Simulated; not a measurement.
## SiGe (model cell, started as CsCl type): phonons and vibrational spectra

Aim: the phonons of SiGe (model cell, started as CsCl type) at a cell relaxed beforehand at this level. After the zone centre comes a 4×4×4 q mesh on a 16×16×16 k mesh.

Method: DFT PBEsol, scalar-relativistic, plane waves, PAW.

The structure was built from a prototype and need not be the compound's stable phase.

## Step 1: Starting point

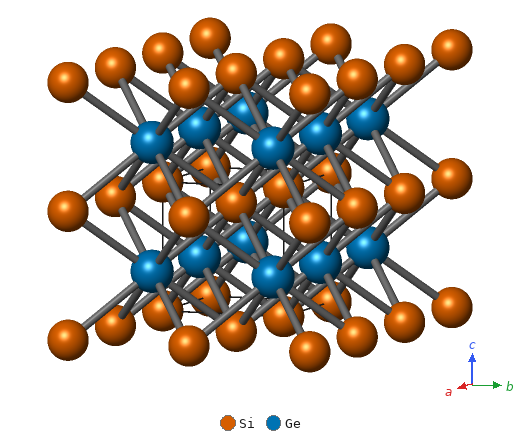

Start, viewed slightly off an axis; silicon orange, germanium blue. 3×2×2 cells are drawn. Some periodic images of atoms are drawn too.

## Step 2: Modes at Γ

The cell comes from relaxations at this level that are not shown. The zone centre comes first: it holds the modes that light can see, as far as symmetry allows. No field response is asked, since the mesh shows no gap.

input.yaml

```yaml
crystal:
  lattice:
    - [3.1993734592, 0.0, 0.0]
    - [0.0, 3.1993734592, 0.0]
    - [0.0, 0.0, 3.1993734592]
  atoms:
    - { symbol: Si, position: [0.0, 0.0, 0.0] }
    - { symbol: Ge, position: [0.5, 0.5, 0.5] }
kpoints:
  mp_grid: { grid: [16, 16, 16] }
hamiltonian:
  xc: pbesol
scf:
  occupations: { method: methfessel_paxton, width: 0.2 }
output:
  eigenvalues: true
phonons:
  method: dfpt
```

Started as:

```bash
$ dft run input.yaml --threads 4 --pin off --max-ram 7168MiB --backend cpu --events-out ev --progress --plain --runs-dir out
```

Numbers of over 12 decimals in the logs are rounded to 6 here.

What it wrote:

```text
Engine: dft, aarch64-unknown-linux-gnu
Pseudopotentials: kind: paw
Pseudopotential: Si, paw, valence charge 4, recommended cutoff 420 eV (normal), Si.paw
Pseudopotential: Ge, paw, valence charge 14, recommended cutoff 420 eV (normal), Ge.paw
Functional definition: PBEsol
  exchange = pbesol_x
  correlation = pbesol_c
Crystal: 2 atoms, lattice volume = 32.749 Å³
Basis set: ecut = 420 eV, 619 PW (Γ), exchange–correlation on 48×48×48 points (8 copies of the dense FFT grid, shifted against one another)
Bands: 13, of which v1, the nominal top of the filled ones, is band 9 counted from 1 (8 counted from 0)
Symmetry: 48 space group operations
k-points: 405 of 4096 (irreducible under 8 space group operations, time reversal used)
Non-local potential: Si, projectors of the file, l = 0: 2, l = 1: 2, l = 2: 2
Non-local potential: Ge, projectors of the file, l = 0: 2, l = 1: 2, l = 2: 3, l = 3: 1
PAW form: soft (Blöchl's): semilocal exchange-correlation on the pseudo side does not see the compensation charge
PAW frozen core: Si, regenerated for the run's functional, and the local potential with it (the file was generated under x = pbe(κ = 0.804, μ = 0.219515), c = pbe(β = 0.066725))
PAW frozen core: Ge, regenerated for the run's functional, and the local potential with it (the file was generated under x = pbe(κ = 0.804, μ = 0.219515), c = pbe(β = 0.066725))
PAW one-centre angular grid: Si, 110 points (default); XC on 64 Gauss nodes
PAW one-centre angular grid: Ge, 590 points (default); XC on 64 Gauss nodes
Initial density: superposition of atomic densities (neutral atoms: chi_scale 0, normalization atom), corrected by the library's trained network
Initial wavefunctions: pseudopotential atomic-orbital guess
Functional: x = pbesol(κ = 0.804, μ = 0.123457), c = pbesol(β = 0.046)
SCF iter   1: F=—  HF=-4874.168804 eV  |F-HF|=—  |Δ(HF+E_count)|=         —  Δρ=1.67e-3  dr2=1.12e-3  ethr=1.77e-3  ⟨swp⟩=5.2  Hψ=62894  notcnv=0  defer=23
automatic band count: the SCF goes on with 17 bands, as 13 were too few: the levels above may hold too much charge
preconditioner: auto → none  [metal: Δε(μ)=0.024 eV  Ē_g=24.125 eV  σ=0.200 eV  W_gap=0.10  n_scr=6 (ndim 8)  ℏωp=27.5 eV  f_vac=0.000  D(μ)=0.87/eV (n_scr^D=6)  sad-step TF]
SCF iter   2: F=—  HF=-4874.168299 eV  |F-HF|=—  |Δ(HF+E_count)|=   5.06e-4  S|Δr|=    0.00e0  Δρ=1.04e-3  dr2=4.22e-4  ethr=6.20e-6  ⟨swp⟩=1.7  Hψ=10619  notcnv=0  defer=23
SCF iter   3: F=—  HF=-4874.168209 eV  |F-HF|=—  |Δ(HF+E_count)|=   8.93e-5  S|Δr|=    0.00e0  Δρ=4.39e-4  dr2=4.51e-5  ethr=2.35e-6  ⟨swp⟩=2.0  Hψ=9448  notcnv=0  defer=23
SCF iter   4: F=—  HF=-4874.168165 eV  |F-HF|=—  |Δ(HF+E_count)|=   4.47e-5  S|Δr|=    0.00e0  Δρ=1.36e-4  dr2=1.30e-5  ethr=2.51e-7  ⟨swp⟩=2.0  Hψ=9486  notcnv=0  defer=23
SCF iter   5: F=—  HF=-4874.168158 eV  |F-HF|=—  |Δ(HF+E_count)|=   6.66e-6  S|Δr|=    0.00e0  Δρ=2.56e-5  dr2=1.69e-7  ethr=7.21e-8  ⟨swp⟩=2.7  Hψ=9101  notcnv=0  defer=23
SCF iter   6: F=—  HF=-4874.168158 eV  |F-HF|=—  |Δ(HF+E_count)|=   2.60e-7  S|Δr|=    0.00e0  Δρ=7.96e-6  dr2=1.39e-8  ethr=9.37e-10  ⟨swp⟩=2.0  Hψ=9485  notcnv=0  defer=23
SCF iter   7: F=—  HF=-4874.168158 eV  |F-HF|=—  |Δ(HF+E_count)|=   1.17e-8  S|Δr|=    0.00e0  Δρ=1.68e-6  dr2=6.41e-10  ethr=7.72e-11  ⟨swp⟩=2.2  Hψ=9169  notcnv=0  defer=23
SCF iter   8: F=—  HF=-4874.168158 eV  |F-HF|=—  |Δ(HF+E_count)|=  5.57e-10  S|Δr|=    0.00e0  Δρ=2.18e-7  dr2=1.08e-11  ethr=3.56e-12  ⟨swp⟩=2.0  Hψ=9339  notcnv=0  defer=23
SCF iter   9: F=-4874.168158 eV  HF=-4874.168158 eV  |F-HF|=9.09e-13  |Δ(HF+E_count)|=  1.18e-11  S|Δr|=    0.00e0  Δρ=2.09e-8  dr2=1.09e-13  ethr=1.00e-12  ⟨swp⟩=8.0  Hψ=29230  notcnv=0
SCF 1 converged in 9 iterations: F = -4874.168158 eV  dr2 = 1.09e-13
  greatest PAW one-centre occupation: 0.998 electrons in one spin orbital (limit 2), on the Ge atom at site 1 (counted from 0), in its partial waves of l = 2
DFPT response loops at Γ: preconditioner auto → Kerker (q_TF=auto, 2.469 Å⁻¹) (partly filled bands, converged f_vac=0.000); β = 1.00, the filter's whole step (`scf.mixing.beta` (0.50) is not read by the response loops under this deck's `scf.mixing.preconditioner`; to damp them name `kerker` or `kerker_dos`, under which they read `scf.mixing.beta`, and type it under 1.00, their step now; both keys bind the ground state too); Broyden in place of MSR1
SCF converged after 9 iterations
Stability not checked: this state was not tested for a lower state beside it, because cold or Methfessel-Paxton smearing, or corrected tetrahedra, fill the levels in a way that the test cannot read (fill_not_monotonic; see scf.lower_state_search)
Free energy (F): -4874.168158 eV
Harris-Foulkes:  -4874.168158 eV  (|F-HF|=9.09e-13)
Internal energy: -4874.170036 eV  (E = F + TS)
E sigma→0 (E₀):  -4874.168628 eV
Entropy (-TS):   0.001878 eV (0.939 meV/atom)
Fermi energy:    11.063539 eV
--- Per-component energies (eV) ---
  E_band       = -90.950556
  E_kinetic    = 151.070188
  E_local      = -2354.415453  (includes V_loc(G=0)·N_el)
  E_nonlocal   = 443.419411
  E_hartree    = 1045.842338
  E_xc         = -130.776181
  E_vxc        = -112.853540  (∫ρ·V_xc dr)
  E_paw        = -2474.515071  (= ΣΔE_a)
  E_vpaw       = -309.856125  (= ΣTr[D̂ρ^β])
  E_aug_tail   = 0.000308  (compensation charges beyond the density's cutoff)
  E_ewald      = -1555.745073
  E_core_change = 0.949497  (= ΣΔE_core)
  E_smearing   = 0.001878  (= −TS)
  E_closure    = -0.000000  (closes the sum)
  Σ components = -4874.168158   (vs F -4874.168158, Δ=0.00e0)
--- Band table (eV; the first three rows and the last of 405) ---
  k-point 0: bands = [... 5 lower, -2.7715, 10.3326, 10.5446, 10.5446, 10.5446, 14.4344, 14.4344, 21.4399, ... 4 higher]
  k-point 1: bands = [... 5 lower, -2.7152, 9.2851, 10.6000, 10.6000, 11.1851, 14.4868, 14.9868, 21.0735, ... 4 higher]
  k-point 2: bands = [... 5 lower, -2.5462, 7.9459, 10.7659, 10.7659, 11.6124, 14.6434, 16.3330, 20.2030, ... 4 higher]
  k-point 404: bands = [... 5 lower, 5.7978, 6.9889, 8.5236, 8.5236, 8.5236, 8.8670, 8.8670, 8.8670, ... 4 higher]
--- Phonons (Γ-DFPT): 2 representative perturbations + reference, on 405 of 4096 k-points (Σ response iterations 7) ---
  k mesh reduced under 8 symmetry operations, with k and −k counted as one. Each operation leaves every solved perturbation unchanged. A smaller set is not used because it would not reduce the number of displacements times k-points to solve
  ASR residual: 5.474e-6 → 0.000e0 eV/Å²; symmetrization residual: 6.173e-6 eV/Å²
  ASR residual per site (eV/Å²): 4.56e-6 5.47e-6
  Γ frequencies (cm⁻¹): 0.00 0.00 0.00 154.53 154.53 154.53
  non-analytic LO–TO correction: not included (Born effective charges unavailable; polar crystals: no LO–TO splitting at Γ)
```

Wall time 12 s (4 threads of Arm Neoverse V2, shared host); peak memory 0.85 GiB.

The column dr2 measures how far the density is from self-consistency, as an energy; F and HF (Harris–Foulkes) agree once it is small.

This step gave:

```yaml
volume_per_atom: 16.37 Å³
gap_on_the_k_mesh: 0 eV
sum_rule_residual_before_enforcement: 5.47e-6 eV/Å²
point_group: m-3m
highest_optical_mode_at_the_zone_centre_no_lo_to_term: 154.5 cm⁻¹
lowest_optical_zone_centre_mode: 154.5 cm⁻¹
```

Patterns of degenerate modes are one choice out of their space. Modes at Γ, with each element's share of the kinetic energy:

```tsv
mode	frequency (cm⁻¹)	symmetry	Si %	Ge %
1	0.0	acoustic	28	72
2	0.0	acoustic	28	72
3	0.0	acoustic	28	72
4	154.5	T1u	72	28
5	154.5	T1u	72	28
6	154.5	T1u	72	28
```

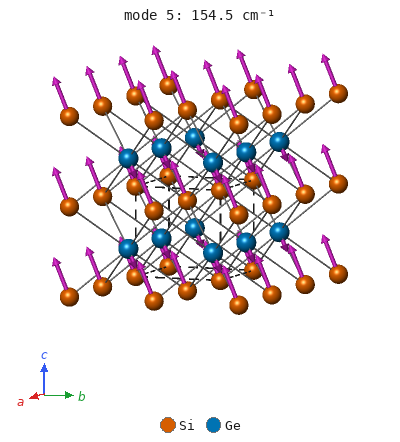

Displacement patterns of mode 5 at Γ; arrows are exaggerated. 3×2×2 cells are drawn. Some periodic images of atoms are drawn too.

Before it was imposed, the acoustic sum rule was missed by 5.5e-6 eV/Å². Small misses are needed for a sound result but don't prove that mesh and cutoff are converged. The lowest optical mode is real, 155 cm⁻¹.

## Step 3: Phonons on a q mesh

Stability and thermal properties need the whole zone. Linear response on a 4×4×4 q mesh gives force constants as far as a supercell of that size would.

input.yaml, as its differences from that of step 2:

```diff
@@ -18 +18,8 @@
   method: dfpt
+  qmesh: [4, 4, 4]
+  temperatures: { t_max: 1000, t_step: 50 }
+  qpath:
+    path:
+      - [[0.0, 0.0, 0.0], [0.0, 0.5, 0.0], [0.5, 0.5, 0.0], [0.0, 0.0, 0.0], [0.5, 0.5, 0.5], [0.0, 0.5, 0.0]]
+      - [[0.5, 0.5, 0.5], [0.5, 0.5, 0.0]]
+    npoints: 10
```

What it wrote:

```text
[...]
Crystal: 2 atoms, lattice volume = 32.749 Å³
Basis set: ecut = 420 eV, 619 PW (Γ), exchange–correlation on 48×48×48 points (8 copies of the dense FFT grid, shifted against one another)
Bands: 13, of which v1, the nominal top of the filled ones, is band 9 counted from 1 (8 counted from 0)
Symmetry: 48 space group operations
k-points: 165 of 4096
[...]
SCF iter   1: F=—  HF=-4874.168798 eV  |F-HF|=—  |Δ(HF+E_count)|=         —  Δρ=1.68e-3  dr2=1.12e-3  ethr=1.77e-3  ⟨swp⟩=5.2  Hψ=25643  notcnv=0  defer=10
[...]
SCF iter   9: F=-4874.168158 eV  HF=-4874.168158 eV  |F-HF|=9.09e-13  |Δ(HF+E_count)|=  9.09e-12  S|Δr|=    0.00e0  Δρ=1.67e-8  dr2=8.03e-14  ethr=1.00e-12  ⟨swp⟩=4.3  Hψ=8105  notcnv=0
SCF 1 converged in 9 iterations: F = -4874.168158 eV  dr2 = 8.03e-14
[...]
iter 1 solved again at ethr=7.73e-8 eV; its pass at ethr=3.10e-3 eV (dr2=1.39e-5 eV) is discarded
SCF iter   1: F=—  HF=-4874.168159 eV  |F-HF|=—  |Δ(HF+E_count)|=         —  Δρ=5.13e-7  dr2=2.96e-11  ethr=7.73e-8  ⟨swp⟩=2.8  Hψ=16634  notcnv=0
eigensolver tolerance schedule: the retry pair's looser diagonalisation over-reported the residual by 469997.15 of it (diagonalisation noise at an unbounded share of the residual, at the tolerance the schedule requests for it); recorded, not acted on — ethr = c·dr2/N_el stays at c = 1.0e-1
[...]
SCF iter   2: F=—  HF=-4874.168158 eV  |F-HF|=—  |Δ(HF+E_count)|=   8.35e-7  S|Δr|=    0.00e0  Δρ=4.43e-7  dr2=2.18e-11  ethr=1.00e-12  ⟨swp⟩=3.0  Hψ=5165  notcnv=0
[...]
SCF iter   4: F=-4874.168158 eV  HF=-4874.168158 eV  |F-HF|=6.37e-12  |Δ(HF+E_count)|=  5.46e-12  S|Δr|=    0.00e0  Δρ=1.49e-7  dr2=2.46e-12  ethr=1.00e-12  ⟨swp⟩=2.0  Hψ=3755  notcnv=0
SCF 2 converged in 4 iterations: F = -4874.168158 eV  dr2 = 2.46e-12
phonons: the bands overlap, so this run is a metal and interpolates without the dipole-dipole term. If the crystal is really an insulator or semiconductor, its LO-TO splitting is missing
NSCF: frozen V_eff on 165 k-points
[...]
DFPT response loops at q = (0, 0, 0) (fractional): preconditioner auto → Kerker (q_TF=auto, 2.469 Å⁻¹) (partly filled bands, converged f_vac=0.000); β = 1.00, the filter's whole step (`scf.mixing.beta` (0.50) is not read by the response loops under this deck's `scf.mixing.preconditioner`; to damp them name `kerker` or `kerker_dos`, under which they read `scf.mixing.beta`, and type it under 1.00, their step now; both keys bind the ground state too); Broyden in place of MSR1
[...]
SCF converged after 9 iterations
[...]
Free energy (F): -4874.168158 eV
[...]
Internal energy: -4874.170036 eV  (E = F + TS)
E sigma→0 (E₀):  -4874.168628 eV
Entropy (-TS):   0.001878 eV (0.939 meV/atom)
Fermi energy:    11.063539 eV
[...]
--- Band table (eV; the first three rows and the last of 165) ---
  k-point 0: bands = [... 5 lower, -2.7715, 10.3326, 10.5446, 10.5446, 10.5446, 14.4344, 14.4344, 21.4399, ... 4 higher]
  k-point 1: bands = [... 5 lower, -2.7152, 9.2851, 10.6000, 10.6000, 11.1851, 14.4868, 14.9868, 21.0735, ... 4 higher]
  k-point 2: bands = [... 5 lower, -2.5462, 7.9459, 10.7659, 10.7659, 11.6124, 14.6434, 16.3330, 20.2030, ... 4 higher]
  k-point 164: bands = [... 5 lower, 5.7978, 6.9889, 8.5236, 8.5236, 8.5236, 8.8670, 8.8670, 8.8670, ... 4 higher]
--- Phonons (Γ-DFPT): 2 representative perturbations + reference (Σ response iterations 7) ---
  ASR residual: 5.397e-6 → 0.000e0 eV/Å²; symmetrization residual: 6.546e-6 eV/Å²
  ASR residual per site (eV/Å²): 5.40e-6 3.96e-6
  Γ frequencies (cm⁻¹): 0.00 0.00 0.00 154.53 154.53 154.53
--- Phonons (arbitrary-q DFPT): 10 irreducible q on the 4×4×4 mesh ---
  q = [0.0000, 0.0000, 0.0000] (star 1, of the zone-centre solve; hermiticity 7.36e-6, symmetrization 2.42e-11): -0.00 -0.00 -0.00 154.53 154.53 154.53
  q = [0.0000, 0.0000, 0.2500] (star 6, 4 solved perturbations in 4032 linear systems a pass and spin channel, the states on 1296 of 4096 k-point pairs; hermiticity 1.49e-6, symmetrization 6.80e-13): 42.18 42.18 85.88 133.78 133.78 147.16
[...]
q = [0.0000, 0.2500, -0.5000] (star 12, 6 solved perturbations on 1296 of 4096 k-point pairs; hermiticity 4.51e-7, symmetrization 1.82e-14): 23.21 35.02 48.86 69.56 150.93 154.92
[...]
sum rule: each row above includes the acoustic sum rule's correction from the zone centre's row sums; it moved no ω² by more than (0.23 cm⁻¹)²
  mesh force constants: q→R imaginary residual 3.89e-18; ASR residual 5.397e-6 → 0.000e0 eV/Å²; symmetrization residual 2.220e-15 eV/Å²
  interpolated dispersion: 62 rows × 6 modes
  density of states and harmonic sums: on the 20×20×20 q-mesh, interpolated from the force constants of a 4×4×4 supercell (no non-analytic term)
  largest difference from the sums on the solved wave vectors: F 2.93e-2 eV, S 4.12e-5 and C_V 1.19e-5 eV/K
  zero-point energy: 0.034021 eV/cell   skipped modes (ω ≤ 0): 252, of them read as no rigid motion or as one in doubt: 249 (8.718e-1 modes/cell left out, lowest -98.25 cm⁻¹)   left out of the sums: 1.45e-1 of the cell's modes: C_V's classical limit lies that fraction below 3 k_B per atom; for a crystal, a wire or a layer, F and S can be off by more, and a phonons.interpolated_qmesh denser along its periods is the remedy for the sampling
```

Run time: 5.5 min. Hardware: 4 threads; peak memory 2.8 GiB.

Numbers from this step:

```
sum-rule residual before enforcement                    : 5.40e-6 eV/Å²
lowest frequency on the path                            : -96.57 cm⁻¹
highest frequency on the path or at a solved wavevector : 180.5 cm⁻¹
lowest mode on the q mesh (acoustic modes at Γ apart)   : -96.57 cm⁻¹
```

Frequencies (cm⁻¹) solved at each irreducible wavevector; negative means imaginary. Frequencies by wavevector, by row:

```tsv
q in reciprocal lattice units	star	mode 1	mode 2	mode 3	mode 4	mode 5	mode 6
0 0 0	1	0	0	0	154.5	154.5	154.5
0 0 0.25	6	42.2	42.2	85.9	133.8	133.8	147.2
0 0 -0.5	3	77.6	77.6	121.8	122.2	122.2	141.7
0 0.25 0.25	12	17.9	47.4	61.7	103.8	141.3	174.5
0 0.25 -0.5	12	23.2	35	48.9	69.6	150.9	154.9
0 -0.5 -0.5	3	-85.9	-68.1	-25.8	-25.8	166.2	166.2
0.25 0.25 0.25	8	-96.6	66.8	66.8	136.5	136.5	150.4
0.25 0.25 -0.5	12	-51.8	-36.8	104.5	139.8	140.3	154.7
0.25 -0.5 -0.5	6	81.2	87.1	87.1	106.9	179.4	179.4
-0.5 -0.5 -0.5	1	135.4	135.4	135.4	174	174	174
```

Interpolated from a 4×4×4 q mesh. The phonon branches at the labelled points (cm⁻¹):

```tsv
point	branch 1	branch 2	branch 3	branch 4	branch 5	branch 6
Γ	0	0	0	154	154	154
X	78	78	122	122	122	142
M	-86	-68	-26	-26	166	166
Γ	0	0	0	154	154	154
R	135	135	135	174	174	174
X	78	78	122	122	122	142
jump to R	135	135	135	174	174	174
M	-86	-68	-26	-26	166	166
```

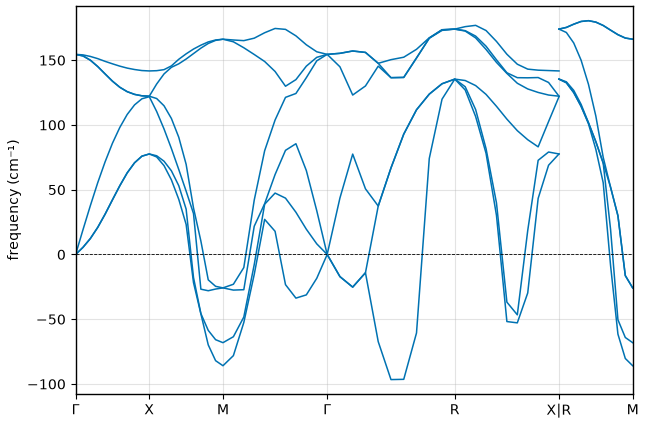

Phonon branches along the path.

[end of part 1 of 2]

[Logs are printed without paths, hosts, clocks, repeated set-up lines and the standing remarks that a program may print on its own settings, such as how far it seeks lower states.]

[Hosts, paths, dates, database ids (printed as entryN), source tags and the programs' standing remarks are cut or masked in the printed files.]
